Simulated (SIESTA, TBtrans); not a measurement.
**Transport through 5 atomic layers of InAs(001), As-terminated, between Mo(100) leads (relaxed at zero bias, lead layers held)**

Aim: how much does the transmission of 5 atomic layers of InAs(001), As-terminated, between Mo(100) leads (relaxed at zero bias, lead layers held) hang on the level of theory, and what does each level cost? The current runs along the third cell vector; the first and last atoms are layers of the leads.

Calculated with SIESTA 5.4.2 and TBtrans 5.4.2; PBE, numerical atomic orbitals (DZP), PseudoDojo norm-conserving files converted to PSML; other levels are named step by step, in the first sound run; inputs show where later runs differ.

### 1. The starting structure

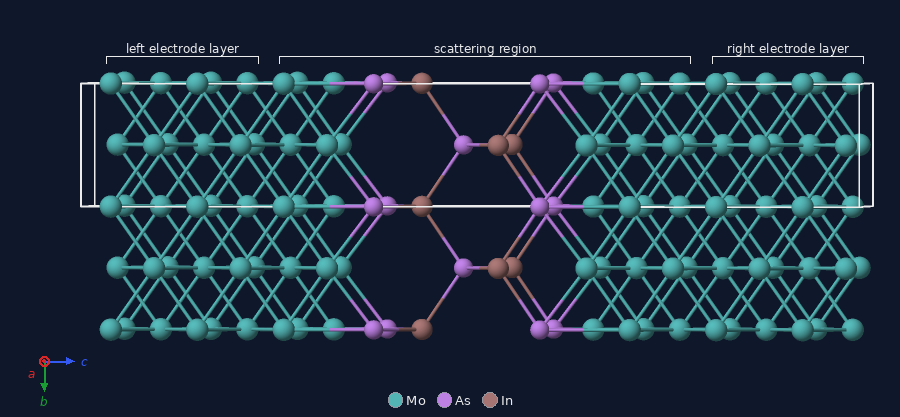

Start, viewed from the side, with the c axis across the page; molybdenum teal, arsenic purple, indium brown. 1×2×1 cells are drawn. Some periodic images of atoms are drawn too.

The cell holds 31 atoms: 26 Mo, 3 As and 2 In. Its edges and angles: a = 4.469 Å, b = 4.469 Å, c = 28.441 Å, α = 90.0°, β = 90.0°, γ = 90.0°. Regions: left electrode layer, 8 atoms (8 Mo); scattering region, 15 atoms (10 Mo, 3 As and 2 In); right electrode layer, 8 atoms (8 Mo). The structure's axis is c.

### 2. Relaxation with the leads held

The cell was put together by a script, and a conductance hangs on how the channel binds, so the channel relaxes first, in a cell of fixed length. The input lists the atoms that are held; the electrode layers are among them, since they must match the electrode run.

The input, RELAX.fdf:

```
SystemLabel RELAX
NumberOfAtoms 31
NumberOfSpecies 3
%block ChemicalSpeciesLabel
  1 42 Mo
  2 33 As
  3 49 In
%endblock ChemicalSpeciesLabel
LatticeConstant 1.0 Ang
%block LatticeVectors
  4.468915 0.000000 0.000000
  0.000000 4.468915 0.000000
  0.000000 0.000000 28.440815
%endblock LatticeVectors
AtomicCoordinatesFormat Ang
%block AtomicCoordinatesAndAtomicSpecies
  0.000000 0.000000 0.790000 1
  2.234457 2.234457 0.790000 1
  2.234457 0.000000 2.370000 1
  0.000000 2.234457 2.370000 1
  0.000000 0.000000 3.950000 1
  2.234457 2.234457 3.950000 1
  2.234457 0.000000 5.530000 1
  0.000000 2.234457 5.530000 1
  0.000000 0.000000 7.110000 1
  2.234457 2.234457 7.110000 1
  2.234457 0.000000 8.690000 1
  0.000000 2.234457 8.690000 1
  0.000000 0.000000 10.393907 2
  2.234457 0.000000 11.912157 3
  2.234457 2.234457 13.430407 2
  0.000000 2.234457 14.948657 3
  0.000000 0.000000 16.466907 2
  2.234457 0.000000 18.170815 1
  0.000000 2.234457 18.170815 1
  0.000000 0.000000 19.750815 1
  2.234457 2.234457 19.750815 1
  2.234457 0.000000 21.330815 1
  0.000000 2.234457 21.330815 1
  0.000000 0.000000 22.910815 1
  2.234457 2.234457 22.910815 1
  2.234457 0.000000 24.490815 1
  0.000000 2.234457 24.490815 1
  0.000000 0.000000 26.070815 1
  2.234457 2.234457 26.070815 1
  2.234457 0.000000 27.650815 1
  0.000000 2.234457 27.650815 1
%endblock AtomicCoordinatesAndAtomicSpecies
XC.Functional GGA
XC.Authors PBE
PAO.BasisSize DZP
PAO.EnergyShift 0.01 Ry
PAO.SplitNorm 0.15
Mesh.Cutoff 200 Ry
ElectronicTemperature 1200 K
Spin non-polarized
MaxSCFIterations 100
SCF.MustConverge false
SCF.DM.Tolerance 0.001
SCF.H.Tolerance 0.01 eV
SCF.Mixer.Method Pulay
SCF.Mixer.Weight 0.1
SCF.Mixer.History 8
WriteMullikenPop 1
%block kgrid.MonkhorstPack
  3 0 0 0.0
  0 3 0 0.0
  0 0 1 0.0
%endblock kgrid.MonkhorstPack
MD.TypeOfRun Broyden
MD.Steps 14
MD.MaxForceTol 0.1 eV/Ang
MD.MaxDispl 0.15 Ang
Geometry.Must.Converge false
WriteForces true
WriteMDXmol true
%block Geometry.Constraints
  atom [1 -- 8]
  atom [24 -- 31]
%endblock Geometry.Constraints
```

Command:

```
$ OMP_NUM_THREADS=1 mpirun -n 4 siesta RELAX.fdf > relax.out
```

The program printed:

```text
[set-up: chosen lines alone; mixer, timer, moment and ruler lines and repeats of a warning are left out throughout]
                           *  WELCOME TO SIESTA  *
reinit: Reading from file RELAX.fdf
reinit: System Label: RELAX
Semicore shell(s) with  8 electrons included in the valence for Mo
Semicore shell(s) with 10 electrons included in the valence for As
Semicore shell(s) with 10 electrons included in the valence for In
%block PAO.Basis                 # Define Basis set
# WARNING: This information might be incomplete!
Mo                    5                    # Species label, number of l-shells
 n=4   0   1                         # n, l, Nzeta
   2.931
   1.000
 n=5   0   2                         # n, l, Nzeta
   7.780      5.825
   1.000      1.000
 n=4   1   1                         # n, l, Nzeta
   3.346
   1.000
 n=5   1   1                         # n, l, Nzeta
   7.780
   1.000
 n=4   2   2                         # n, l, Nzeta
   5.681      3.889
   1.000      1.000
As                    4                    # Species label, number of l-shells
 n=4   0   2                         # n, l, Nzeta
   4.878      3.442
   1.000      1.000
 n=4   1   2                         # n, l, Nzeta
   6.330      4.543
   1.000      1.000
 n=3   2   1                         # n, l, Nzeta
   2.547
   1.000
 n=4   2   1                         # n, l, Nzeta
   6.330
   1.000
In                    4                    # Species label, number of l-shells
 n=5   0   2                         # n, l, Nzeta
   6.130      4.466
   1.000      1.000
 n=5   1   2                         # n, l, Nzeta
   8.345      6.217
   1.000      1.000
 n=4   2   1                         # n, l, Nzeta
   3.597
   1.000
 n=5   2   1                         # n, l, Nzeta
   8.345
   1.000
%endblock PAO.Basis
siesta: System type = bulk
initatomlists: Number of atoms, orbitals, and projectors:     31   584   558
redata: Spin configuration                          = none
redata: Mesh Cutoff                                 =   200.0000 Ry
redata: Max. number of SCF Iter                     =      100
Total number of electrons:   435.000000
siesta: k-grid: Number of k-points = 5
  [ 1 -- 8 ]
  [ 24 -- 31 ]
                        Begin Broyden opt. move =      0
Attempting to read DM from file... Failed...
InitMesh: MESH = 40 x 40 x 250 = 400000
InitMesh: Mesh cutoff (required, used) =   200.000   213.549 Ry
[...]
iscf     Eharris(eV)        E_KS(eV)     FreeEng(eV)     dDmax    Ef(eV) dHmax(eV)
   scf:    1   -61561.065083   -61863.047561   -61863.620324  0.889317 -2.216315 45.983212
   scf:    2   -38613.704924   -54537.055716   -54538.072025  1.364815 -3.203502461.135167
   scf:    3   -60693.374210   -61882.673368   -61883.233339  1.516254 -2.680602 48.340881
   scf:    4   -61950.055550   -61929.884499   -61930.461027  0.178874 -2.682595 24.532323
   scf:    5   -61961.152707   -61949.077832   -61949.687164  0.087775 -2.768458 14.108953
   scf:    6   -61924.141776   -61949.124511   -61949.893005  0.223403 -3.100224 23.124822
   scf:    7   -61937.798893   -61950.654794   -61951.520904  0.103147 -3.256423 21.002889
   scf:    8   -61971.337268   -61965.519238   -61966.399476  0.101792 -3.447230  5.201186
   scf:    9   -61966.044665   -61966.252641   -61967.124369  0.020182 -3.462509  2.979684
   scf:   10   -61965.985381   -61966.282148   -61967.165930  0.020042 -3.478102  2.699411
   scf:   11   -61966.462248   -61966.470621   -61967.349348  0.008269 -3.491924  0.541287
   scf:   12   -61966.466243   -61966.473634   -61967.354960  0.003346 -3.500911  0.792124
[... 86 or more further cycles, with the geometry moves between them ...]
   scf:   11   -61967.487365   -61967.487321   -61968.314552  0.000104 -3.478377  0.006522
SCF Convergence by DM+H criterion
max |DM_out - DM_in|         :     0.0001043452
max |H_out - H_in|      (eV) :     0.0065219374
SCF cycle converged after 11 iterations
[...]
siesta: E_KS(eV) =           -61967.4873
[...]
Max    0.112545    constrained
[...]
Begin Broyden opt. move =      7
[...]
InitMesh: MESH = 40 x 40 x 250 = 400000
InitMesh: Mesh cutoff (required, used) =   200.000   213.549 Ry
[...]
iscf     Eharris(eV)        E_KS(eV)     FreeEng(eV)     dDmax    Ef(eV) dHmax(eV)
   scf:    1   -61962.709119   -61966.186418   -61967.025080  0.039398 -3.466950  5.589858
   scf:    2    35265.102160   -29616.687838   -29617.738259  2.162976 -2.967630943.562356
   scf:    3   -62090.379926   -61961.365146   -61962.165965  2.155025 -3.478489 13.517247
   scf:    4   -61967.479920   -61967.303358   -61968.126797  0.038023 -3.488452  1.595335
   scf:    5   -61967.302658   -61967.461612   -61968.284113  0.013719 -3.478584  1.059687
   scf:    6   -61967.484756   -61967.487772   -61968.311513  0.004509 -3.478565  0.517807
   scf:    7   -61967.495292   -61967.494187   -61968.317959  0.001936 -3.478622  0.261529
   scf:    8   -61967.497365   -61967.496366   -61968.320028  0.000679 -3.478531  0.106498
   scf:    9   -61967.496212   -61967.496700   -61968.320197  0.000643 -3.478275  0.072321
   scf:   10   -61967.496825   -61967.496800   -61968.320378  0.000204 -3.478293  0.029658
   scf:   11   -61967.496727   -61967.496779   -61968.320415  0.000120 -3.478320  0.004541
SCF Convergence by DM+H criterion
max |DM_out - DM_in|         :     0.0001196837
max |H_out - H_in|      (eV) :     0.0045410883
SCF cycle converged after 11 iterations
[...]
siesta: E_KS(eV) =           -61967.4968
[...]
Max    0.092084    constrained
[...]
outcoor: Relaxed atomic coordinates (Ang):
[...]
siesta: Final energy (eV):
siesta:  Band Struct. =  -12121.177394
siesta:       Kinetic =   24187.783064
siesta:       Hartree =   39700.525927
siesta:         Edftu =       0.000000
siesta:       Eso     =       0.000000
siesta:    Ext. field =       0.000000
siesta:         Exch. =   -9585.921919
siesta:         Corr. =    -724.706301
siesta:     Bulk bias =       0.000000
siesta:   Exch.-corr. =  -10310.628220
siesta:  Ion-electron = -106218.868758
siesta:       Ion-ion =   -9326.308792
siesta:       Ekinion =       0.000000
siesta: D3 dispersion =       0.000000
siesta:         Total =  -61967.496779
siesta:         Fermi =      -3.478320
siesta: Atomic forces (eV/Ang):
siesta:      1   -0.000006   -0.000006   -0.018343
siesta:      2    0.000005    0.000005    0.037062
siesta:      3    0.000004   -0.000008   -0.085765
siesta:      4   -0.000007    0.000004   -0.203905
siesta:      5   -0.000005   -0.000004    0.417883
siesta:      6    0.000000    0.000000    0.466209
siesta:      7    0.000011    0.000004   -0.489541
siesta:      8    0.000003    0.000011   -0.373008
siesta:      9   -0.000002   -0.000000   -0.029478
siesta:     10   -0.000008   -0.000010   -0.027916
siesta:     11    0.000007    0.000004   -0.036033
siesta:     12    0.000003    0.000003   -0.001674
siesta:     13   -0.000005    0.000002    0.080497
siesta:     14    0.000004   -0.000001    0.039757
siesta:     15    0.000001    0.000001    0.002578
siesta:     16   -0.000001    0.000000   -0.028516
siesta:     17   -0.000000   -0.000002   -0.051362
siesta:     18    0.000001   -0.000002    0.055558
siesta:     19   -0.000001    0.000000    0.092084
siesta:     20   -0.000001   -0.000002    0.082472
siesta:     21   -0.000001   -0.000000    0.073898
siesta:     22   -0.000001   -0.000001    0.036000
siesta:     23   -0.000000   -0.000000    0.063596
siesta:     24   -0.000007   -0.000007   -0.316794
siesta:     25    0.000003    0.000003   -0.423834
siesta:     26   -0.000001   -0.000007    0.375504
siesta:     27   -0.000006   -0.000001    0.274936
siesta:     28   -0.000006   -0.000006   -0.007049
siesta:     29    0.000005    0.000005   -0.051720
siesta:     30    0.000005   -0.000007    0.001981
siesta:     31   -0.000006    0.000005    0.025714
siesta: ----------------------------------------
siesta:    Tot   -0.000014   -0.000014   -0.019209
[...]
WARNING: BASIS_ENTHALPY and BASIS_HARRIS_ENTHALPY files are deprecated. They will be removed in future releases.
[...]
Mulliken Atomic Populations:
Atom #   charge [q] valence [e]  Species
     1    -0.000002   14.000002  Mo
     2    -0.004098   14.004098  Mo
     3     0.002186   13.997814  Mo
     4     0.000976   13.999024  Mo
     5     0.007132   13.992868  Mo
     6    -0.012754   14.012754  Mo
     7    -0.002342   14.002342  Mo
     8     0.012350   13.987650  Mo
     9     0.006980   13.993020  Mo
    10    -0.223787   14.223787  Mo
    11     0.187336   13.812664  Mo
    12     0.062190   13.937810  Mo
    13     0.009637   14.990363  As
    14    -0.197911   13.197911  In
    15     0.298503   14.701497  As
    16    -0.198316   13.198316  In
    17     0.008139   14.991861  As
    18     0.062245   13.937755  Mo
    19     0.185526   13.814474  Mo
    20     0.007977   13.992023  Mo
    21    -0.221264   14.221264  Mo
    22     0.012288   13.987712  Mo
    23    -0.001423   14.001423  Mo
    24     0.006780   13.993220  Mo
    25    -0.012431   14.012431  Mo
    26    -0.001513   14.001513  Mo
    27     0.002290   13.997710  Mo
    28     0.001816   13.998184  Mo
    29    -0.002211   14.002211  Mo
    30     0.001718   13.998282  Mo
    31     0.001980   13.998020  Mo
--------------------
 Total    -0.000000
[...]
Job completed
Job completed
```

Elapsed: 5.3 min, on 4 MPI ranks of Intel Xeon Platinum 8488C (Sapphire Rapids), shared host; peak memory 1.2 GiB.

Relaxation path:

| step | energy less that of the first step (eV) |
| --- | --- |
| 1 | 0.0000 |
| 2 | -0.1923 |
| 3 | -0.7842 |
| 4 | -0.8204 |
| 5 | -0.8816 |
| 6 | -0.9610 |
| 7 | -0.9898 |

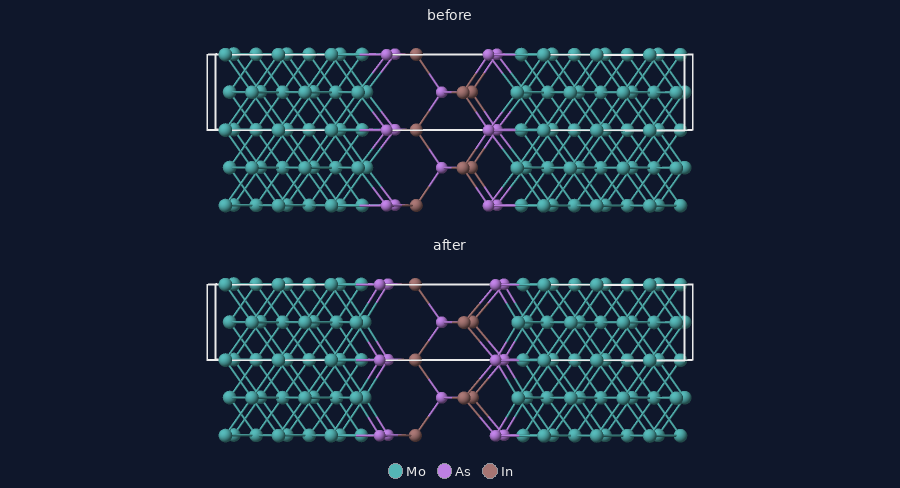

The structure before and after the relaxation, drawn at the same scale.

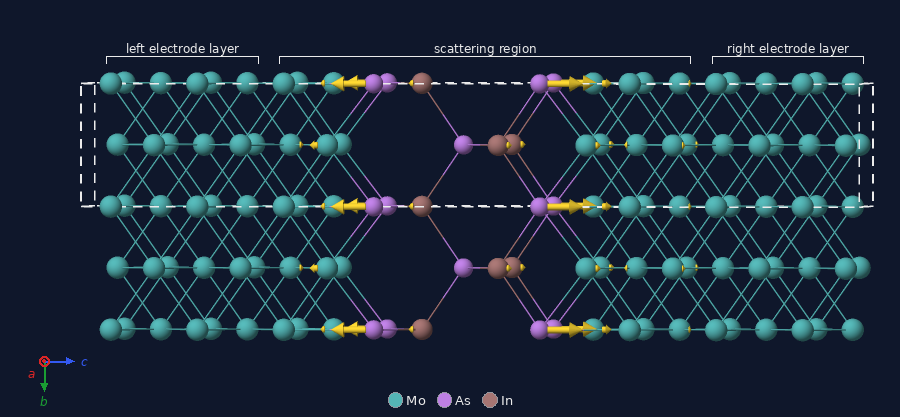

Displacements in the relaxation, exaggerated; the longest in the cell stands for 0.42 Å. 1×2×1 cells are drawn. Some periodic images of atoms are drawn too.

The atoms that moved most (Å):

| atom | dx | dy | dz | length |
| --- | --- | --- | --- | --- |
| As17 | 0.000 | 0.000 | 0.419 | 0.419 |
| As13 | 0.000 | 0.000 | -0.415 | 0.415 |
| Mo18 | 0.000 | 0.000 | 0.109 | 0.109 |
| Mo12 | 0.000 | 0.000 | -0.100 | 0.100 |
| Mo19 | 0.000 | 0.000 | 0.061 | 0.061 |
| In16 | 0.000 | 0.000 | 0.058 | 0.058 |
| In14 | 0.000 | 0.000 | -0.055 | 0.055 |
| Mo11 | 0.000 | 0.000 | -0.051 | 0.051 |

The relaxed structure:

```xyz
31
Lattice="4.4689 0.0000 0.0000 0.0000 4.4689 0.0000 0.0000 0.0000 28.4408" Properties=species:S:1:pos:R:3 pbc="T T T"
Mo    0.0000    0.0000    0.7900
Mo    2.2345    2.2345    0.7900
Mo    2.2345    0.0000    2.3700
Mo    0.0000    2.2345    2.3700
Mo    0.0000    0.0000    3.9500
Mo    2.2345    2.2345    3.9500
Mo    2.2345    0.0000    5.5300
Mo    0.0000    2.2345    5.5300
Mo    0.0000    0.0000    7.0915
Mo    2.2345    2.2345    7.1550
Mo    2.2345    0.0000    8.6395
Mo    0.0000    2.2345    8.5901
As    0.0000    0.0000    9.9792
In    2.2345    0.0000   11.8567
As    2.2345    2.2345   13.4318
In    0.0000    2.2345   15.0062
As    0.0000    0.0000   16.8860
Mo    2.2345    0.0000   18.2801
Mo    0.0000    2.2345   18.2321
Mo    0.0000    0.0000   19.7756
Mo    2.2345    2.2345   19.7117
Mo    2.2345    0.0000   21.3601
Mo    0.0000    2.2345   21.3695
Mo    0.0000    0.0000   22.9108
Mo    2.2345    2.2345   22.9108
Mo    2.2345    0.0000   24.4908
Mo    0.0000    2.2345   24.4908
Mo    0.0000    0.0000   26.0708
Mo    2.2345    2.2345   26.0708
Mo    2.2345    0.0000   27.6508
Mo    0.0000    2.2345   27.6508
```

This step gave:

| Property | Result |
| --- | --- |
| free energy | -61968.3204 eV |
| Fermi energy | -3.478 eV |
| orbitals | 584 |
| largest force component on a free atom | 0.09208 eV/Å |
| geometry steps | 8 |

The path lists 7 of the run's 8 geometries; the energy of the last one is missing from the table. From the first geometry to the last the energy changes by -0.999 eV.

[end of part 1 of 3]

[Logs are printed without paths, hosts, clocks, repeated set-up lines and the standing remarks that a program may print on its own settings, such as how far it seeks lower states.]

[Hosts, paths, dates, database ids (printed as entryN), source tags and the programs' standing remarks are cut or masked in the printed files.]

[The hand estimate by Mott's formula is printed only where it lies within 25 % of the full integral.]
